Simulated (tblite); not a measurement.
Energy and gradient calculation of CH$_{4}$F$_{2}$OSSi

- system: CH$_{4}$F$_{2}$OSSi
- method: GFN1-xTB, R-SCC (tblite 0.8.0)

The geometry comes from this level: PBE0-D4/def2-TZVP.

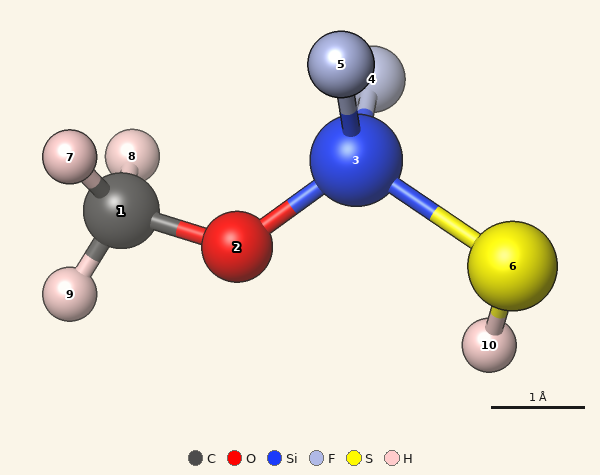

**Figure 1.** The structure as given in the input (ball-and-stick view, seen at a tilt; atoms are numbered from 1 in the order of the input). Bond lengths as drawn: C–H 1.09 Å, C–O 1.42 Å, F–Si 1.58 to 1.59 Å, H–S 1.34 Å, O–Si 1.61 Å and S–Si 2.10 Å.

Input file (run.py)
```python
import json
import numpy as np
from tblite.interface import Calculator

symbols = ["C", "O", "Si", "F", "F", "S", "H", "H", "H", "H"]
numbers = np.array([6, 8, 14, 9, 9, 16, 1, 1, 1, 1])
positions = np.array([  # bohr
    [-0.349788, -2.245751, 2.158256],
    [0.509659, 0.085605, 1.154812],
    [-0.444842, 1.401988, -1.412759],
    [-0.655546, -0.699388, -3.539268],
    [-3.195716, 2.543949, -1.155756],
    [1.940560, 4.396448, -2.422440],
    [-2.208145, -2.017094, 3.029420],
    [-0.459014, -3.698194, 0.693529],
    [0.994941, -2.844227, 3.598983],
    [4.025117, 2.980287, -2.099297],
])

calculator = Calculator("GFN1-xTB", numbers, positions, charge=0, uhf=0)
calculator.set("accuracy", 0.1)
sp = calculator.singlepoint()

print(f"E(total): {sp.get('energy') * 2625.4996:.8f} kJ/mol")
eps = np.atleast_2d(sp.get("orbital-energies")) * 27.211386
occ = np.atleast_2d(sp.get("orbital-occupations"))
filled = occ.sum(axis=0) if eps.shape[0] == 1 else occ[0]
homo = np.nonzero(filled > 0.5)[0].max()
print(f"HOMO {eps[0, homo]:.4f} eV")
if homo + 1 < eps.shape[1]:
    print(f"LUMO {eps[0, homo + 1]:.4f} eV, gap {eps[0, homo + 1] - eps[0, homo]:.4f} eV")
mu = sp.get("dipole") * 2.541746
print(f"Dipole moment: {np.linalg.norm(mu):.4f} D, components " + " ".join(f"{c:.4f}" for c in mu))
q = sp.get("charges")
g = sp.get("gradient")
print("atom     charge      dE/dx        dE/dy        dE/dz   (Eh/bohr)")
for i, s in enumerate(symbols):
    print(f"{s:<2}{i + 1:<3} {q[i]:9.4f} {g[i, 0]:12.7f} {g[i, 1]:12.7f} {g[i, 2]:12.7f}")
print(f"gradient norm {np.linalg.norm(g):.6f} Eh/bohr")
out = {k: np.asarray(sp.get(k)).tolist() for k in ("energy", "gradient", "charges", "dipole", "orbital-energies", "orbital-occupations")}
out.update(symbols=symbols, positions=(positions * 0.529177210903).tolist())
json.dump(out, open("results.json", "w"))
```

Hardware: 1 thread of Intel Xeon @ 2.50GHz (Skylake/Cascade Lake), 189 GiB of memory available, shared host.

Command:
```bash
python run.py
```

Output
```
------------------------------------------------------------
  cycle        total energy    energy error   density error
------------------------------------------------------------
      1     -24.77819449033  -2.4900842E+01   6.0961953E-01
      2     -25.03239896976  -2.5420448E-01   3.3343587E-01
      3     -25.01073991821   2.1659052E-02   1.7322815E-01
      4     -25.04513736948  -3.4397451E-02   6.3661216E-02
      5     -25.05862521480  -1.3487845E-02   1.4826940E-02
      6     -25.05911077878  -4.8556398E-04   1.1540955E-02
      7     -25.05970495979  -5.9418101E-04   2.4424098E-03
      8     -25.05973137713  -2.6417338E-05   3.9774824E-04
      9     -25.05973201035  -6.3321769E-07   8.3747124E-05
     10     -25.05973203673  -2.6382235E-08   2.0945343E-05
     11     -25.05973203829  -1.5581065E-09   1.2160262E-05
     12     -25.05973203884  -5.5450045E-10   5.0231352E-06
     13     -25.05973203896  -1.1840484E-10   3.8681007E-07
------------------------------------------------------------

 total:                                   0.016 sec
E(total): -65794.31644440 kJ/mol
HOMO -11.5201 eV
LUMO -4.0297 eV, gap 7.4904 eV
Dipole moment: 2.7439 D, components 1.2934 -2.0328 1.3128
atom     charge      dE/dx        dE/dy        dE/dz   (Eh/bohr)
C 1      0.1811   -0.0042963    0.0043426   -0.0100195
O 2     -0.4052    0.0068014    0.0090493   -0.0009793
Si3      0.6207   -0.0090448   -0.0254413    0.0096964
F 4     -0.2448    0.0021847    0.0060459    0.0050909
F 5     -0.2313    0.0044584   -0.0001116    0.0002771
S 6     -0.1599   -0.0063673    0.0105888   -0.0031320
H 7      0.0303    0.0006669    0.0002203   -0.0001915
H 8      0.0322    0.0003859    0.0002894    0.0000820
H 9      0.0211   -0.0017491    0.0027582   -0.0032413
H 10     0.1558    0.0069602   -0.0077414    0.0024171
gradient norm 0.038415 Eh/bohr
```

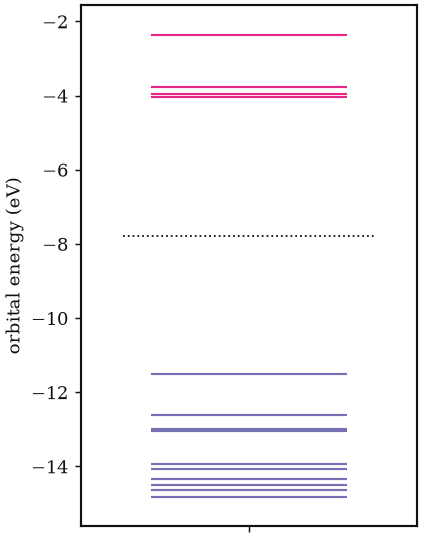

**Figure 2.** Orbital energies near the frontier; the dotted line parts filled from empty levels, and levels within 0.02 eV of each other stand side by side. Highest filled −11.52 eV, lowest empty −4.03 eV, 7.49 eV apart.

Results in brief

- outcome: converged
- total energy: −25.059732 hartree
- basis functions: 42
- largest force: 1.475 eV/Å
- HOMO: −11.52 eV
- LUMO: −4.03 eV
- dipole moment: 2.74 D
- peak memory: 0.067 GiB

The tblite run behind this (10 atoms in its input) took 0.32 s (wall time) on one thread of Intel Xeon at 2.5 GHz (Skylake/Cascade Lake). The machine was shared, so the time is rough.
